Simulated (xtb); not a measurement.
**Run report: SiSbNH₆, energy and gradient calculation**

The run: energy and gradient calculation of SiSbNH₆, SMILES N[SiH2][SbH2]. Method and program: GFN0-xTB (xtb 6.7.1).

The geometry was optimised with GFN2-xTB.

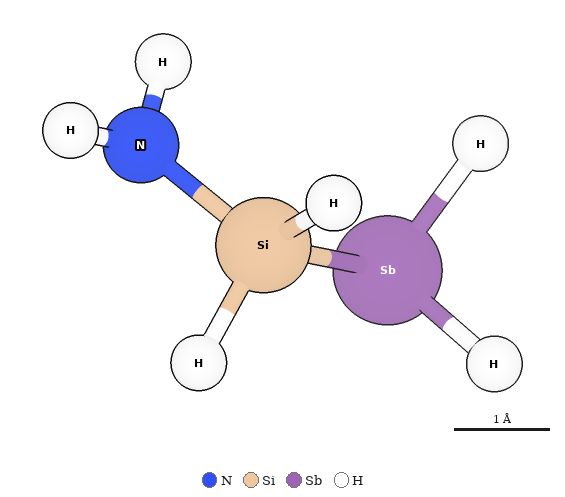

**Figure 1.** The structure (ball-and-stick view, seen at a tilt). Sticks mark near contacts.

Input (struc.xyz):
```
9
H6NSbSi
N     -0.850118     0.776120    -1.172518
Si     0.294849     0.578761     0.107038
Sb    -0.537406    -1.492489     1.288292
H     -1.010686    -0.001581    -1.793308
H     -0.803198     1.623538    -1.715381
H      0.112741     1.777776     0.925208
H      1.700070     0.589064    -0.332815
H      0.422509    -2.490216     0.303527
H      0.759739    -1.407273     2.372957
```

File input.inp:
```
$chrg 0
$spin 0
$end
```

Machine: 1 thread of Intel Xeon @ 2.90GHz (Ice Lake), 16 GiB of memory available, shared host.

Launched with:
```bash
xtb --grad --gfn 0 -I input.inp -- struc.xyz > struc.out
```

Output:
```
* xtb version 6.7.1
   ID    Z sym.   atoms
    1    7 N      1
    2   14 Si     2
    3   51 Sb     3
    4    1 H      4-9

           -------------------------------------------------
          |                Calculation Setup                |
           -------------------------------------------------

          program call               : xtb --grad --gfn 0 -I input.inp -- struc.xyz
          coordinate file            : struc.xyz
          omp threads                :                     1

           -------------------------------------------------
          |                 G F N 0 - x T B                 |
           -------------------------------------------------

      * Hamiltonian:
        H0-scaling (s, p, d)           2.000000    2.486800    2.270000
        zeta-weighting                 1.000000
      * Dispersion:
        s8                             2.850000
        a1                             0.800000
        a2                             4.600000
        s9                             0.000000
      * Repulsion:
        kExp                           1.500000
        rExp                           1.000000
      * Coulomb:
        alpha                          0.000000
        third order                    atomic
        anisotropic                    false
      * Polar bond correction:
        rad-shift                      0.053700
        strength                      -0.012900
        en-exp                         3.484700
        en-scale                       0.509700

          ...................................................
          :                      SETUP                      :
          :.................................................:
          :  # basis functions                  36          :
          :  # atomic orbitals                  34          :
          :  # shells                           20          :
          :  # electrons                        20          :
          :  electronic temp.          300.0000000     K    :
          :  accuracy                    1.0000000          :
          :  -> integral cutoff          0.2500000E+02      :
          :  -> integral neglect         0.1000000E-07      :
          ...................................................
  Checking positiv definite overlap ...  done.

         #    Occupation            Energy/Eh            Energy/eV
      -------------------------------------------------------------
         1        2.0000           -0.7028686             -19.1260
       ...           ...                  ...                  ...
         4        2.0000           -0.5636970             -15.3390
         5        2.0000           -0.5018550             -13.6562
         6        2.0000           -0.4942882             -13.4503
         7        2.0000           -0.4804395             -13.0734
         8        2.0000           -0.4742747             -12.9057
         9        2.0000           -0.4535141             -12.3407
        10        2.0000           -0.3980331             -10.8310 (HOMO)
        11                         -0.2418526              -6.5811 (LUMO)
        12                         -0.2374322              -6.4609
        13                         -0.2034665              -5.5366
        14                         -0.1938805              -5.2758
        15                         -0.1753397              -4.7712
       ...                                ...                  ...
        34                          1.2659954              34.4495
      -------------------------------------------------------------
                  HL-Gap            0.1561805 Eh            4.2499 eV
             Fermi-level            0.0000000 Eh            0.0000 eV

 EHT (total)                   0 d,  0 h,  0 min,  0.002 sec
 EHT setup                      ...        0 min,  0.000 sec (  2.123%)
 Coordination number            ...        0 min,  0.000 sec (  1.110%)
 EEQ model density              ...        0 min,  0.000 sec (  1.089%)
 D4 Dispersion                  ...        0 min,  0.000 sec (  4.200%)
 Integral evaluation            ...        0 min,  0.001 sec ( 29.593%)
 Cholesky factorization         ...        0 min,  0.000 sec (  1.292%)
 Zeroth order Hamiltonian       ...        0 min,  0.000 sec ( 11.038%)
 Gradient calculation           ...        0 min,  0.001 sec ( 46.340%)

         :::::::::::::::::::::::::::::::::::::::::::::::::::::
         ::                     SUMMARY                     ::
         :::::::::::::::::::::::::::::::::::::::::::::::::::::
         :: total energy             -10.727656746430 Eh    ::
         :: gradient norm              0.017325889182 Eh/a0 ::
         :: HOMO-LUMO gap              4.249888173050 eV    ::
         ::.................................................::
         :: H0 energy                -10.694511282130 Eh    ::
         :: repulsion energy           0.098305041637 Eh    ::
         :: electrostat energy        -0.129351435821 Eh    ::
         :: -> Gsolv                   0.000000000000 Eh    ::
         ::    -> Gsasa                0.000000000000 Eh    ::
         ::    -> Gshift               0.000000000000 Eh    ::
         :: dispersion energy         -0.002099070116 Eh    ::
         :: short-range corr.          0.000000000000 Eh    ::
         :: add. restraining           0.000000000000 Eh    ::
         :: total charge               0.000000000000 e     ::
         :::::::::::::::::::::::::::::::::::::::::::::::::::::

           -------------------------------------------------
          |                Property Printout                |
           -------------------------------------------------

    * Orbital Energies and Occupations

         #    Occupation            Energy/Eh            Energy/eV
      -------------------------------------------------------------
         1        2.0000           -0.7028686             -19.1260
         2        2.0000           -0.6835414             -18.6001
         3        2.0000           -0.5947440             -16.1838
         4        2.0000           -0.5636970             -15.3390
         5        2.0000           -0.5018550             -13.6562
         6        2.0000           -0.4942882             -13.4503
         7        2.0000           -0.4804395             -13.0734
         8        2.0000           -0.4742747             -12.9057
         9        2.0000           -0.4535141             -12.3407
        10        2.0000           -0.3980331             -10.8310 (HOMO)
        11                         -0.2418526              -6.5811 (LUMO)
        12                         -0.2374322              -6.4609
        13                         -0.2034665              -5.5366
        14                         -0.1938805              -5.2758
        15                         -0.1753397              -4.7712
        16                         -0.1408713              -3.8333
        17                         -0.1044139              -2.8412
        18                         -0.1002365              -2.7276
        19                         -0.0982241              -2.6728
        20                         -0.0866663              -2.3583
        21                         -0.0667595              -1.8166
       ...                                ...                  ...
        34                          1.2659954              34.4495
      -------------------------------------------------------------
                  HL-Gap            0.1561805 Eh            4.2499 eV
             Fermi-level            0.0000000 Eh            0.0000 eV

     #   Z          covCN         q      C6AA      α(0)
     1   7 N        2.542    -1.350    72.923    12.783
     2  14 Si       3.585     0.615   134.434    21.508
     3  51 Sb       2.812     0.170   408.779    38.057
     4   1 H        0.861     0.419     0.445     1.045
     5   1 H        0.861     0.433     0.423     1.019
     6   1 H        0.918    -0.081     4.934     3.474
     7   1 H        0.916    -0.107     5.836     3.778
     8   1 H        0.940    -0.044     3.937     3.102
     9   1 H        0.941    -0.056     4.228     3.215

 Mol. C6AA /au·bohr⁶  :       2510.773275
 Mol. C8AA /au·bohr⁸  :     145214.614174
 Mol. α(0) /au        :         87.981417

Wiberg/Mayer (AO) data.
largest (>0.10) Wiberg bond orders for each atom

 ---------------------------------------------------------------------------
     #   Z sym  total        # sym  WBO       # sym  WBO       # sym  WBO
 ---------------------------------------------------------------------------
     1   7 N    3.004 --     2 Si   1.063     4 H    0.953     5 H    0.953
     2  14 Si   3.903 --     1 N    1.063     3 Sb   0.964     6 H    0.885
                             7 H    0.884
     3  51 Sb   2.894 --     2 Si   0.964     9 H    0.932     8 H    0.929
     4   1 H    0.975 --     1 N    0.953
     5   1 H    0.973 --     1 N    0.953
     6   1 H    0.916 --     2 Si   0.885
     7   1 H    0.921 --     2 Si   0.884
     8   1 H    0.964 --     3 Sb   0.929
     9   1 H    0.962 --     3 Sb   0.932
 ---------------------------------------------------------------------------

Topologies differ in total number of bonds
Writing topology from bond orders to xtbtopo.mol

 dipole moment from electron density (au)
     X       Y       Z
  -0.9022  -0.0262  -0.4645  total (Debye):    2.580

           -------------------------------------------------
          | TOTAL ENERGY              -10.727656746430 Eh   |
          | GRADIENT NORM               0.017325889182 Eh/α |
          | HOMO-LUMO GAP               4.249888173050 eV   |
           -------------------------------------------------

------------------------------------------------------------------------
------------------------------------------------------------------------
 total:
 *  cpu-time:     0 d,  0 h,  0 min,  0.011 sec
 * ratio c/w:     1.000 speedup
 SCF:
 *  cpu-time:     0 d,  0 h,  0 min,  0.002 sec
 * ratio c/w:     1.000 speedup
```

Standard error:
```
normal termination of xtb
```

Results in brief:

| quantity | value |
| --- | --- |
| outcome | converged |
| electrons treated | 20 |
| total energy | −10.727657 hartree |
| dispersion energy | −0.002099 hartree |
| basis functions | 36 |
| largest force | 0.552 eV/Å |
| HOMO | −10.83 eV |
| LUMO | −6.58 eV |
| dipole moment | 2.58 D |
| peak memory | 0.069 GiB |
